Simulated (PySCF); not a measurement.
# One shape, several levels: doublet CH3N+

Aim: a comparison of 5 runs (U-r2SCAN/cc-pVTZ, U-revPBE/cc-pVTZ, UM06-L/cc-pVTZ, UTPSS/cc-pVTZ, UCCSD(T)/cc-pVTZ) of doublet CH3N+. Input form: a Python script.

The calculation is run with PySCF 2.14.0.

2 further runs of the same task are left out: 2 set aside as unsound or not needed.

## (1) The molecule

The species is CH3N+ (5 atoms), meant as a doublet with charge +1. As SMILES of the parent species, `C=N`. Geometry: relaxed at PBE0-D4/def2-TZVP. That shape belongs to the parent species and isn't relaxed for this state.

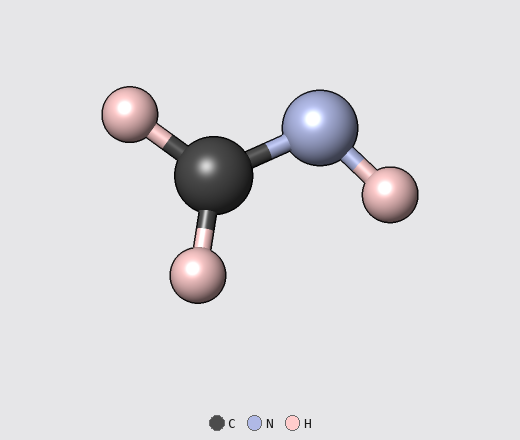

The structure, seen from a chosen angle (carbon dark grey, nitrogen light blue, hydrogen pink).

## (2) A single-point energy at U-r2SCAN/cc-pVTZ (run 1)

Contents of mol.xyz:

```xyz
5
CH3N
C     -0.037200    -0.386500     0.038000
N      0.623200     0.654300    -0.225900
H     -1.090200    -0.400600     0.342700
H      0.457500    -1.356900    -0.036200
H      0.046700     1.489800    -0.118600
```

Contents of input.py:

```python
from pyscf import gto, dft

system = gto.Mole()
system.atom = 'mol.xyz'
system.verbose = 3
system.basis = 'cc-pvtz'
system.charge = 1
system.spin = 1
system.max_memory = 1860
system.build()

ks = dft.UKS(system, xc='r2scan')
ks.conv_tol = 1e-10
ks.grids.level = 5
ks.kernel()
if not ks.converged:
    ks = ks.newton().run(ks.mo_coeff, ks.mo_occ)

e_tot = ks.e_tot
print('E(%s) = %.9f' % ('R2SCAN', e_tot))
```

Launch:

```console
$ OMP_NUM_THREADS=1 python input.py
```

The program printed:

```text
WARN: HOMO -0.31394662557606 >= LUMO -0.313946625576071

converged SCF energy = -94.2228850597071  <S^2> = 0.76627215  2S+1 = 2.0162065
E(R2SCAN) = -94.222885060
```

Run time: 33 s. Hardware: 1 thread of Intel Xeon Platinum 8488C (Sapphire Rapids), shared host; peak memory 0.57 GiB.

## (3) The energy at U-revPBE/cc-pVTZ (run 2)

Contents of job.py:

```python
from pyscf import gto, dft

molecule = gto.M(
    atom='''
C     -0.070298    -0.730379     0.071810
N      1.177677     1.236448    -0.426889
H     -2.060179    -0.757024     0.647609
H      0.864550    -2.564169    -0.068408
H      0.088250     2.815314    -0.224122
''',
    charge=1,
    spin=1,
    max_memory=1860,
    verbose=3,
    basis='cc-pvtz',
    unit='bohr',
)

mf = dft.UKS(molecule)
mf.xc = 'revpbe'
mf.conv_tol = 1e-10
mf.grids.level = 5
mf.kernel()
if not mf.converged:
    mf = mf.newton().run(mf.mo_coeff, mf.mo_occ)

e_tot = mf.e_tot
print('Final energy', e_tot)
```

Launch:

```console
$ OMP_NUM_THREADS=1 python job.py
```

The program printed:

```text
converged SCF energy = -94.2570108000932  <S^2> = 0.75726221  2S+1 = 2.0072491
Final energy -94.25701080009318
```

It took 15 s on 1 thread of Intel Xeon Platinum 8488C (Sapphire Rapids), shared host; peak memory 0.51 GiB.

Runs 3 to 4 aren't shown in full; the table further down has their settings and results.

## (4) The energy at UCCSD(T)/cc-pVTZ (run 5)

Contents of calc.py:

```python
from pyscf import gto, scf, cc

mol = gto.Mole()
mol.atom = '''
C     -0.070298    -0.730379     0.071810
N      1.177677     1.236448    -0.426889
H     -2.060179    -0.757024     0.647609
H      0.864550    -2.564169    -0.068408
H      0.088250     2.815314    -0.224122
'''
mol.unit = 'bohr'
mol.verbose = 3
mol.spin = 1
mol.max_memory = 1860
mol.charge = 1
mol.basis = 'cc-pvtz'
mol.build()

mf = scf.UHF(mol)
mf.conv_tol = 1e-10
mf.kernel()
if not mf.converged:
    mf = mf.newton().run(mf.mo_coeff, mf.mo_occ)

mycc = cc.CCSD(mf, frozen=2)
mycc.kernel()
e_t = mycc.ccsd_t()
e_final = mycc.e_tot + e_t
print('E(%s) = %.9f' % ('CCSD(T)', e_final))
```

Launch:

```console
$ OMP_NUM_THREADS=1 python calc.py
```

The program printed:

```text
converged SCF energy = -93.7271163323326  <S^2> = 0.87378703  2S+1 = 2.1201764
E(UCCSD) = -94.0690917822396  E_corr = -0.3419754499070315
UCCSD(T) correction = -0.0143292785140835
E(CCSD(T)) = -94.083421061
```

Wall time 77 s (1 thread of Intel Xeon Platinum 8488C (Sapphire Rapids), shared host); peak memory 4.6 GiB.

## (5) The series

```csv
run,level,integration grid,frozen core orbitals,energy (Eh),HOMO energy (eV),LUMO energy (eV),⟨S²⟩,wall time
1,U-r2SCAN/cc-pVTZ,5,–,-94.222885,-17.28,-13.97,0.766,33 s
2,U-revPBE/cc-pVTZ,5,–,-94.257011,-16.74,-14.54,0.757,15 s
3,UM06-L/cc-pVTZ,5,–,-94.263251,-16.98,-13.96,0.762,32 s
4,UTPSS/cc-pVTZ,5,–,-94.297532,-17.05,-14.37,0.760,33 s
5,UCCSD(T)/cc-pVTZ,–,2,-94.083421,-21.15,-7.15,0.874,77 s
```

## (6) Outcome

| quantity | value |
| --- | --- |
| run 5: total energy | -94.08342 Eh |
| run 5: HOMO energy (Hartree–Fock orbitals) (highest over α and β) | -21.15 eV |
| run 5: LUMO energy (Hartree–Fock orbitals) (lowest over α and β) | -7.15 eV |
| run 5: correlation energy (2 core orbitals frozen) | -356.3 mEh |
| run 5: (T) correction | -14.33 mEh |
| run 5: ⟨S²⟩ of the reference determinant | 0.874 |
| run 5: T1 diagnostic | 0.042 |

In words: Totals of different functionals can't be ranked against each other. Spin contamination of the reference: run 5 ⟨S²⟩ = 0.87. All runs together took 3.2 min, the longest 77 s.
